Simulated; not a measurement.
# Ta2Si4B: a trial structure relaxed

Where does Ta2Si4B go from the start given, K2PdBr4 type (P4/mmm, No. 123)?

Method: DFT PBE, scalar-relativistic, plane waves, PAW.

1 further run of the same task is left out (it didn't finish).

## (1) Starting point

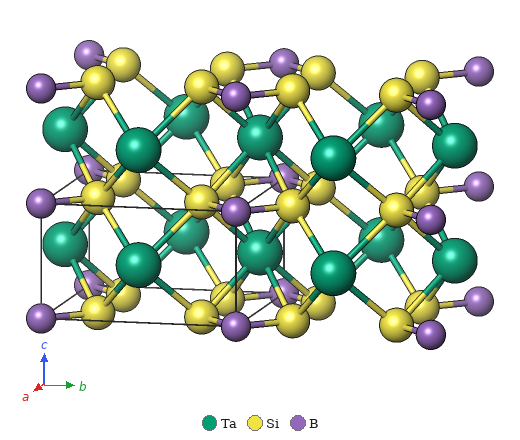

The starting structure, seen slightly off an axis (tantalum teal, silicon yellow, boron purple). 1×2×2 cells are drawn. Atoms on the faces are drawn again on the opposite ones.

As a file:

```cif
data_structure
_symmetry_space_group_name_H-M 'P4/mmm'
_symmetry_Int_Tables_number 123
_cell_length_a 5.8097
_cell_length_b 5.8097
_cell_length_c 3.3789
_cell_angle_alpha 90.000
_cell_angle_beta 90.000
_cell_angle_gamma 90.000
_cell_volume 114.04
loop_
_atom_site_label
_atom_site_type_symbol
_atom_site_symmetry_multiplicity
_atom_site_Wyckoff_symbol
_atom_site_fract_x
_atom_site_fract_y
_atom_site_fract_z
_atom_site_occupancy
Ta1 Ta 2 e 0.50000 0.00000 0.50000 1
Si1 Si 4 j 0.23323 0.23323 0.00000 1
B1 B 1 a 0.00000 0.00000 0.00000 1
```

## (2) Probe: one point at the start

input.yaml

```yaml
crystal:
  lattice:
    - [5.8096876407, 0.0, 0.0]
    - [0.0, 5.8096876407, 0.0]
    - [0.0, 0.0, 3.3788559919]
  atoms:
    - { symbol: Ta, position: [0.5, 0.0, 0.5] }
    - { symbol: Ta, position: [0.0, 0.5, 0.5] }
    - { symbol: Si, position: [0.23323, 0.23323, 0.0] }
    - { symbol: Si, position: [0.76677, 0.23323, 0.0] }
    - { symbol: Si, position: [0.76677, 0.76677, 0.0] }
    - { symbol: Si, position: [0.23323, 0.76677, 0.0] }
    - { symbol: B, position: [0.0, 0.0, 0.0] }
basis:
  ecutwfc: 420
kpoints:
  mp_grid: { grid: [4, 4, 6] }
hamiltonian:
  xc: pbe
scf:
  occupations: { method: gaussian, width: 0.1 }
  lower_state_search: "off"
output:
  forces: true
  stress: true
  eigenvalues: true
```

Launch:

```
$ dft run input.yaml --threads 1 --pin off --max-ram 2560MiB --backend cpu --events-out ev --progress --plain --runs-dir out
```

Log (excerpt; [...] marks lines left out):

```text
[...]
SCF converged after 7 iterations
Free energy (F): -22559.824163 eV
[...]
E sigma→0 (E₀):  -22559.813468 eV
Entropy (-TS):   -0.021391 eV (-3.056 meV/atom)
Fermi energy:    11.551064 eV
[...]
--- Forces (eV/Å), atoms counted from 1 ---
  atom   1  Ta    -0.00000000     0.00000000     0.00000000
  atom   2  Ta     0.00000000     0.00000000     0.00000000
  atom   3  Si     0.75015249     0.75015249     0.00000000
  atom   4  Si    -0.75015249     0.75015249     0.00000000
  atom   5  Si    -0.75015249    -0.75015249     0.00000000
  atom   6  Si     0.75015249    -0.75015249     0.00000000
  atom   7  B     -0.00000000    -0.00000000     0.00000000
[...]
--- Stress (GPa, compression-positive) ---
        6.877128       0.000000       0.000000
        0.000000       6.877128       0.000000
        0.000000       0.000000       2.805292
  P = ⅓ Tr σ = 5.5198 GPa (55.198 kbar)
--- Band table (eV; the first three rows and the last of 24) ---
[...]
```

Wall time 4.1 s (1 thread of Arm Neoverse V2, shared host); peak memory 0.38 GiB.

Read-out: pressure 5.5 GPa, largest force 1.06 eV/Å, gap on this mesh none (metal). Stress or forces are large, so a loose relaxation on a coarse mesh comes first.

[end of part 1 of 3]
